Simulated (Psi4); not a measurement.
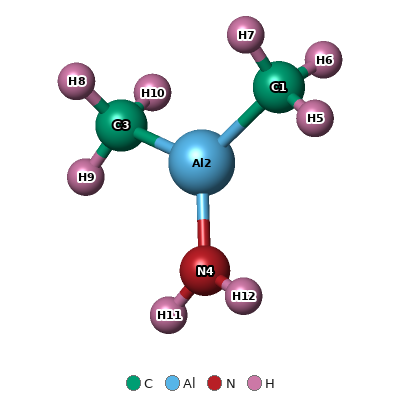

Geometry used (C₂H₈AlN, SMILES [CH3][Al]([CH3])[NH2], singlet).

Unscaled harmonic wavenumbers and double-harmonic intensities, PBE0/def2-TZVP (dispersion D4) in Psi4, at a geometry relaxed at this level, isolated molecule. Modes within 2 cm⁻¹ of each other count as one line, with their intensities summed. Lorentzian lines of 12 cm⁻¹ full width. Close modes add up in the curve.

> Which lines are the most intense, and is the structure a minimum?

The most intense lines lie at 756.2 cm⁻¹ (191.8 km/mol), 421.9 cm⁻¹ (171.2 km/mol) and 842.5 cm⁻¹ (169.0 km/mol). It has no imaginary mode, so it is a minimum.

```csv
cm⁻¹,km/mol
44.1,0.0
55.1,0.0
160.6,3.2
184.5,3.8
195.9,7.8
396.5,0.1
421.9,171.2
551.1,1.4
571.6,0.5
605.2,0.0
637.6,0.1
684.8,53.3
701.8,12.5
756.2,191.8
842.5,169.0
1220.2 (×2),61.2
1438.0,0.0
1442.3,0.1
1447.1,1.2
1449.2,4.4
1569.7,62.1
3034.6 (×2),12.5
3106.9 (×2),20.4
3123.9 (×2),28.4
3605.5,13.9
3696.4,15.9
```

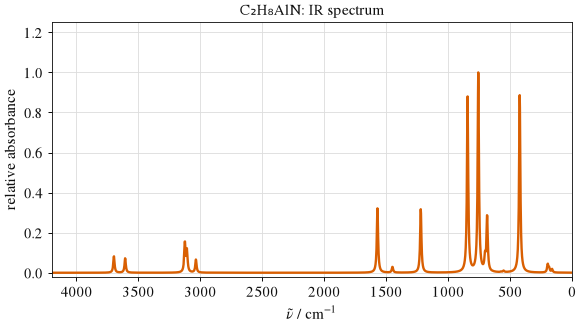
